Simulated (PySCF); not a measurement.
**BaH (doublet): density, localisation and related maps**

```yaml
atoms:
  - { symbol: Ba, position_ang: [0.0000, 0.0000, -0.0161] }
  - { symbol: H, position_ang: [0.0000, 0.0000, 2.1979] }
```

All numbers below come from PBE0/x2c-TZVPPall, spin-free X2C-1e, Gaussian nucleus, at a bond length of 2.214 Å in PySCF.

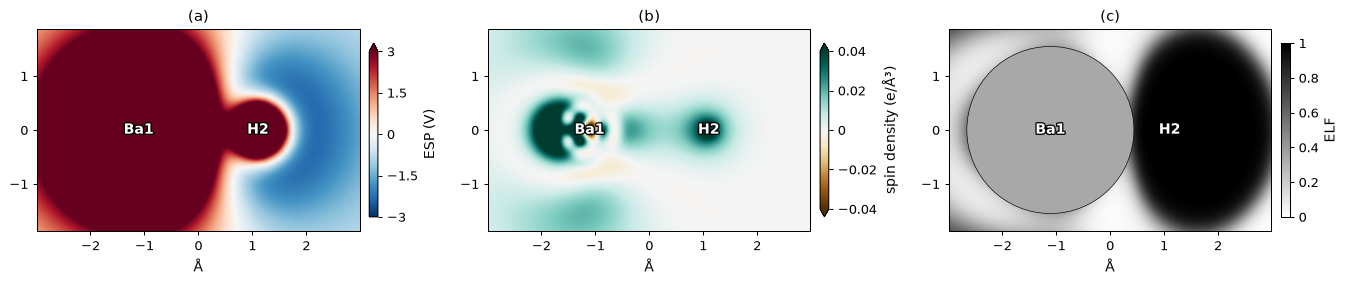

Figure 1. (a) electrostatic potential; (b) spin density; (c) ELF on a plane that holds the molecular axis. Grey discs cover the atomic cores in the ELF map.

Describe what can be read from this map.

Answer. Atoms in the plane: Ba and H.
Ba–H (2.21 Å): the ELF climbs to about 1 towards the hydrogen.
The unpaired spin (1 electron) lies mostly on Ba1 (about 1.0), in electrons by Hirshfeld's partition.
In this plane, outside the dense part of the molecule, the potential is most negative (−2.3 V) near H2.

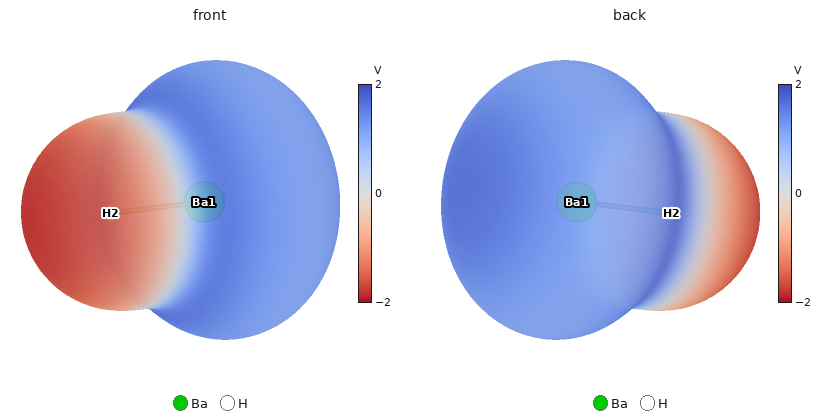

Figure 2. The electrostatic potential painted on the density surface at 0.001 e/bohr³, seen from the front and from behind; red is negative and blue positive.

Where is the surface potential most negative and most positive?

Answer. The most negative region (about −1.8 V) lies over H2, the most positive (about +1.6 V) over Ba1.
